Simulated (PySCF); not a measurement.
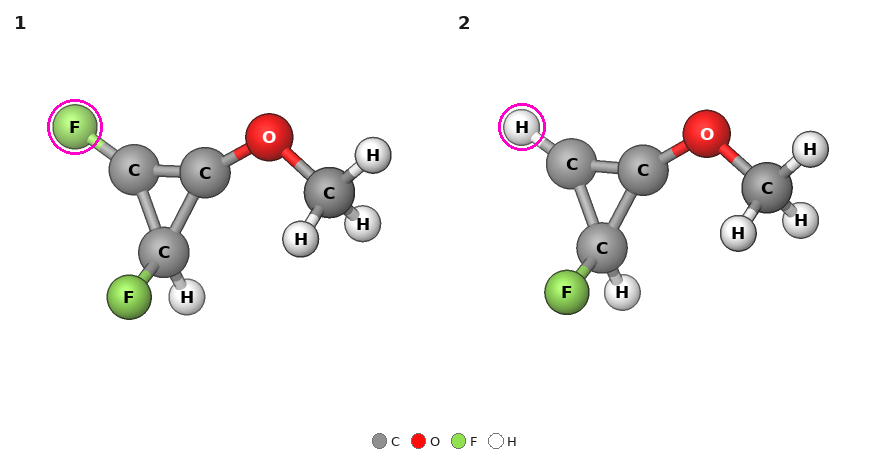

2 molecules with one skeleton, seen from the same side and at one scale; the atom that differs is circled. Each species is neutral and a spin singlet. Computed geometries: PBE0-D3(BJ)/def2-SVP optimisations, one conformation each. Properties computed with PySCF 2.14.0.

One atom differs, called X below: F in panel 1, H in panel 2. Their formulas are C4H4F2O (`COC1=C(F)[C@@H]1F`), C4H5FO (`COC1=C[C@@H]1F`).

> In which is the dipole moment larger (PBE0/aug-cc-pVDZ)?

In panel 1 (X = F).

> In which is the lowest vertical singlet excitation larger (PBE0/def2-SVPD)?

In panel 2 (X = H).

Give the values. With PBE0-D3(BJ)/def2-SVP: length of X–C (Å), smallest angle C–C–X (°), largest angle C–C–X (°). With PBE0/aug-cc-pVDZ: dipole moment (D), HOMO energy (Kohn–Sham orbital) (eV), HOMO–LUMO gap (eV). With PBE0/def2-SVPD: mean static polarisability (bohr³), lowest vertical singlet excitation (eV).

| quantity | 1 (F) | 2 (H) | 2 − 1 |
| --- | --- | --- | --- |
| length of X–C (Å) | 1.308 | 1.086 | −0.222 |
| smallest angle C–C–X (°) | 145.2 | 145.9 | +0.7 |
| largest angle C–C–X (°) | 149.9 | 151.5 | +1.6 |
| dipole moment (D) | 2.94 | 2.09 | −0.85 |
| HOMO energy (Kohn–Sham orbital) (eV) | −7.30 | −7.30 | 0.00 |
| HOMO–LUMO gap (eV) | 7.06 | 7.24 | +0.18 |
| mean static polarisability (bohr³) | 52.1 | 51.6 | −0.5 |
| lowest vertical singlet excitation (eV) | 6.36 | 6.86 | +0.50 |

Wall-clock times with 11 atoms in the input: PBE0/aug-cc-pVDZ NMR shielding, 19 s; TDDFT PBE0/aug-cc-pVDZ, 33 s; PBE0-D3(BJ)/def2-SVP geometry optimisation (2 runs), 29 to 43 s each; TDDFT PBE0/def2-SVPD (2 runs), 48 to 87 s each. They ran on one thread of various Arm Neoverse processors. The times give a sense of scale, and aren't a controlled comparison. The hosts were shared with other jobs, which can slow a run.
